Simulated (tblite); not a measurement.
# Saddle-point search of C₅H₈O

C₅H₈O, SMILES C1=CCOCC1, computed with GFN2-xTB saddle search (eigenvector following) and harmonic vibrations, gas phase (tblite 0.8.0).

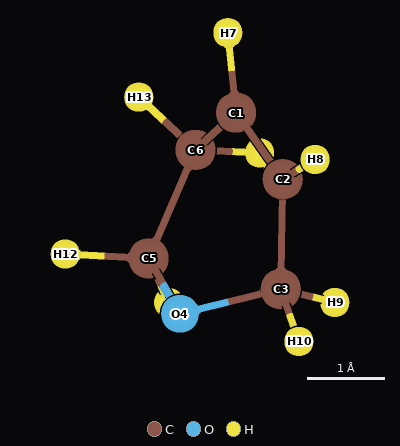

Figure 1. The structure as given in the input (ball-and-stick view, seen at a tilt; atoms are numbered from 1 in the order of the input). Bond lengths as drawn: C–C 1.32 to 1.55 Å, C–H 1.08 to 1.10 Å and C–O 1.41 to 1.42 Å.

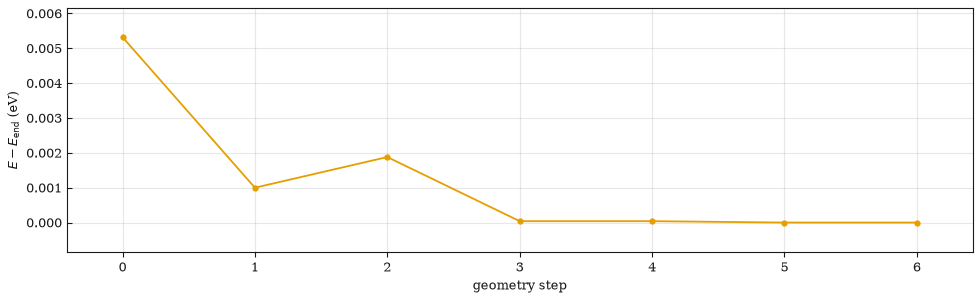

Figure 2. Progress of the saddle-point search, step by step (steps are counted from 0).

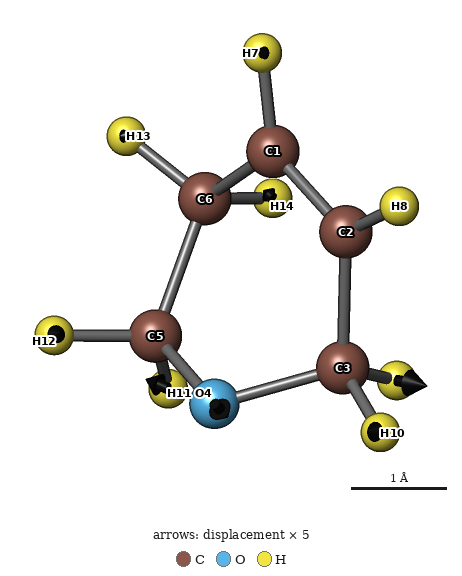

Figure 3. The starting structure with the displacements as black arrows, magnified 5 times (ball-and-stick view, seen at a tilt). The two geometries are laid on each other by the best rigid fit. The largest move after the best rigid fit is that of H9, 0.080 Å. By element the largest moves are H 0.080 Å, O 0.064 Å, C 0.014 Å. Over 6 geometry steps the energy falls by 0.005 eV. The largest force component goes from 0.044 to under 0.0001 eV/Å. (Atoms are counted from 1 in the order of the input.)

These pictures come from the run below.

### Input file
```
{"job": {"xc": "GFN2-xTB", "basis": "xTB", "kind": "saddle"}, "charge": 0, "multiplicity": 1}
C      0.463695     1.175797     0.471680
C      1.396850     0.236659     0.436989
C      1.005751    -1.072936    -0.180128
O     -0.266872    -1.447356     0.320578
C     -1.291648    -0.557486    -0.057003
C     -0.836392     0.913495    -0.222407
H      0.607035     2.129407     0.955180
H      2.365567     0.338488     0.898043
H      0.962165    -0.993995    -1.279877
H      1.688537    -1.878850     0.090049
H     -1.737003    -0.902478    -1.004365
H     -2.050411    -0.635877     0.726819
H     -1.617755     1.583624     0.133786
H     -0.689520     1.111508    -1.289345
```

The first line tells a small driver script what to run in tblite; the rest is the geometry in Å.

Launch command:
```bash
OMP_NUM_THREADS=1 python <driver script> task.json out
```

### Log
```
step      E/eV     max force
  0    -512.01053   0.0456
  1    -512.01485   0.1122
  2    -512.01397   0.0319
  3    -512.01581   0.0435
  4    -512.01581   0.0377
  5    -512.01585   0.0050
  6    -512.01585   0.0000
lowest wavenumbers (cm-1): -87.9 215.7 392.3 468.3 520.4 732.2
```

### Trajectory as extended XYZ (Å, eV, eV/Å), 7 frames, from step=0 to step=6
```
14
Properties=species:S:1:pos:R:3:forces:R:3 step=0 energy=-512.01053
C     0.4637    1.1758    0.4717    0.0060   0.0050  -0.0110
C     1.3968    0.2367    0.4370   -0.0140  -0.0080   0.0020
C     1.0058   -1.0729   -0.1801   -0.0040  -0.0100   0.0010
O    -0.2669   -1.4474    0.3206   -0.0050  -0.0030  -0.0360
C    -1.2916   -0.5575   -0.0570    0.0070  -0.0030  -0.0100
C    -0.8364    0.9135   -0.2224   -0.0020   0.0020   0.0070
H     0.6070    2.1294    0.9552    0.0050   0.0060  -0.0060
H     2.3656    0.3385    0.8980   -0.0130   0.0070  -0.0060
H     0.9622   -0.9940   -1.2799    0.0440  -0.0110   0.0050
H     1.6885   -1.8789    0.0900   -0.0140  -0.0050   0.0260
H    -1.7370   -0.9025   -1.0044   -0.0250   0.0060   0.0070
H    -2.0504   -0.6359    0.7268    0.0380  -0.0050   0.0010
H    -1.6178    1.5836    0.1338   -0.0030   0.0050   0.0090
H    -0.6895    1.1115   -1.2893   -0.0220   0.0130   0.0090
14
Properties=species:S:1:pos:R:3:forces:R:3 step=1 energy=-512.01485
C     0.4547    1.1727    0.4761    0.0000   0.0010  -0.0060
C     1.3871    0.2326    0.4520   -0.0110  -0.0110  -0.0070
C     1.0172   -1.0685   -0.1959   -0.0150  -0.0050   0.0080
O    -0.2667   -1.4689    0.2538   -0.0410   0.0640  -0.0720
C    -1.2990   -0.5526   -0.0488   -0.0370  -0.0510   0.0140
C    -0.8324    0.9089   -0.2402   -0.0120  -0.0040  -0.0070
H     0.5898    2.1225    0.9694   -0.0010  -0.0010  -0.0030
H     2.3474    0.3322    0.9308   -0.0090  -0.0010  -0.0050
H     1.0204   -0.9728   -1.2962    0.0070  -0.0060   0.0360
H     1.6923   -1.8763    0.0892   -0.0060   0.0010   0.0040
H    -1.8258   -0.8852   -0.9617    0.0520   0.0220   0.0970
H    -2.0002   -0.6160    0.7929    0.0710  -0.0010  -0.0740
H    -1.6189    1.5885    0.0875    0.0100  -0.0080   0.0000
H    -0.6659    1.0831   -1.3089   -0.0090   0.0000   0.0150
14
Properties=species:S:1:pos:R:3:forces:R:3 step=2 energy=-512.01397
C     0.4604    1.1750    0.4708    0.0030   0.0010  -0.0030
C     1.3920    0.2343    0.4420   -0.0040   0.0000   0.0020
C     1.0113   -1.0735   -0.1847    0.0030  -0.0060  -0.0020
O    -0.2682   -1.4571    0.2879    0.0080  -0.0150  -0.0110
C    -1.2945   -0.5550   -0.0565    0.0100   0.0090  -0.0070
C    -0.8370    0.9131   -0.2277    0.0010   0.0020   0.0050
H     0.6031    2.1283    0.9552    0.0030   0.0040  -0.0050
H     2.3580    0.3373    0.9081   -0.0030   0.0040  -0.0020
H     0.9951   -0.9913   -1.2849    0.0250  -0.0070  -0.0010
H     1.6882   -1.8799    0.0990   -0.0060  -0.0010   0.0150
H    -1.7726   -0.8926   -0.9891   -0.0270   0.0010  -0.0170
H    -2.0281   -0.6304    0.7503    0.0020  -0.0020   0.0190
H    -1.6191    1.5845    0.1243   -0.0060   0.0040   0.0080
H    -0.6885    1.1075   -1.2948   -0.0090   0.0090  -0.0020
14
Properties=species:S:1:pos:R:3:forces:R:3 step=3 energy=-512.01581
C     0.4638    1.1761    0.4609   -0.0050   0.0060  -0.0040
C     1.3932    0.2338    0.4332   -0.0020  -0.0060  -0.0050
C     1.0150   -1.0841   -0.1743    0.0040  -0.0170  -0.0100
O    -0.2727   -1.4588    0.2817    0.0120   0.0150  -0.0240
C    -1.2954   -0.5545   -0.0708   -0.0060  -0.0050   0.0040
C    -0.8470    0.9194   -0.2146   -0.0060   0.0110  -0.0070
H     0.6190    2.1362    0.9288   -0.0010  -0.0060  -0.0040
H     2.3652    0.3464    0.8847   -0.0030  -0.0020  -0.0040
H     1.0255   -1.0246   -1.2776    0.0030  -0.0060   0.0430
H     1.6841   -1.8868    0.1416   -0.0220   0.0210  -0.0080
H    -1.7613   -0.8827   -1.0146    0.0080   0.0030   0.0140
H    -2.0395   -0.6449    0.7260    0.0080   0.0000  -0.0110
H    -1.6236    1.5784    0.1748    0.0140  -0.0130  -0.0060
H    -0.7263    1.1459   -1.2797   -0.0050  -0.0020   0.0230
14
Properties=species:S:1:pos:R:3:forces:R:3 step=4 energy=-512.01581
C     0.4586    1.1743    0.4669    0.0020  -0.0010   0.0000
C     1.3886    0.2323    0.4432   -0.0050  -0.0020  -0.0040
C     1.0180   -1.0777   -0.1850   -0.0060  -0.0090  -0.0030
O    -0.2709   -1.4670    0.2555   -0.0030   0.0250  -0.0280
C    -1.2982   -0.5526   -0.0613   -0.0090  -0.0200   0.0080
C    -0.8411    0.9148   -0.2276    0.0010  -0.0040   0.0000
H     0.6051    2.1301    0.9455    0.0000   0.0010   0.0010
H     2.3548    0.3397    0.9078    0.0010   0.0000   0.0000
H     1.0371   -1.0019   -1.2866    0.0000  -0.0030   0.0240
H     1.6869   -1.8827    0.1234   -0.0070   0.0050  -0.0030
H    -1.8028   -0.8793   -0.9856    0.0150   0.0040   0.0270
H    -2.0139   -0.6305    0.7634    0.0150  -0.0010  -0.0170
H    -1.6221    1.5828    0.1343   -0.0040   0.0030   0.0020
H    -0.7002    1.1178   -1.2940    0.0010   0.0010  -0.0050
14
Properties=species:S:1:pos:R:3:forces:R:3 step=5 energy=-512.01585
C     0.4603    1.1750    0.4642    0.0010   0.0000   0.0000
C     1.3897    0.2326    0.4396   -0.0010   0.0010   0.0000
C     1.0174   -1.0804   -0.1811   -0.0010  -0.0020  -0.0010
O    -0.2719   -1.4648    0.2606    0.0030   0.0000  -0.0040
C    -1.2974   -0.5530   -0.0651    0.0020   0.0000   0.0010
C    -0.8437    0.9167   -0.2229    0.0010  -0.0010   0.0010
H     0.6103    2.1324    0.9385    0.0000   0.0010   0.0000
H     2.3582    0.3422    0.8991    0.0010   0.0000   0.0000
H     1.0374   -1.0111   -1.2824    0.0010  -0.0010   0.0040
H     1.6849   -1.8844    0.1323   -0.0020   0.0010   0.0000
H    -1.7902   -0.8792   -0.9948   -0.0020  -0.0010  -0.0030
H    -2.0211   -0.6360    0.7509   -0.0020   0.0000   0.0030
H    -1.6230    1.5810    0.1498   -0.0020   0.0020   0.0010
H    -0.7110    1.1289   -1.2886    0.0000   0.0010  -0.0030
14
Properties=species:S:1:pos:R:3:forces:R:3 step=6 energy=-512.01585
C     0.4604    1.1750    0.4638    0.0000   0.0000   0.0000
C     1.3898    0.2326    0.4392    0.0000   0.0000   0.0000
C     1.0177   -1.0809   -0.1806    0.0000   0.0000   0.0000
O    -0.2721   -1.4650    0.2593    0.0000   0.0000   0.0000
C    -1.2976   -0.5530   -0.0658    0.0000   0.0000   0.0000
C    -0.8442    0.9170   -0.2222    0.0000   0.0000   0.0000
H     0.6111    2.1329    0.9371    0.0000   0.0000   0.0000
H     2.3586    0.3427    0.8977    0.0000   0.0000   0.0000
H     1.0398   -1.0129   -1.2818    0.0000   0.0000   0.0000
H     1.6844   -1.8847    0.1348    0.0000   0.0000   0.0000
H    -1.7903   -0.8786   -0.9959    0.0000   0.0000   0.0000
H    -2.0215   -0.6368    0.7501    0.0000   0.0000   0.0000
H    -1.6233    1.5807    0.1523    0.0000   0.0000   0.0000
H    -0.7128    1.1309   -1.2879    0.0000   0.0000   0.0000
```

### Results in brief

| quantity | value |
| --- | --- |
| outcome | converged |
| total energy | −512.0159 eV |
| point group | C1 |
| hardware | 1 CPU thread, shared host |
| wall time | 1.5 s |
| peak memory | 0.19 GiB |

Hardware: one thread of Intel Xeon Platinum 8559C. The machine was shared with other jobs.
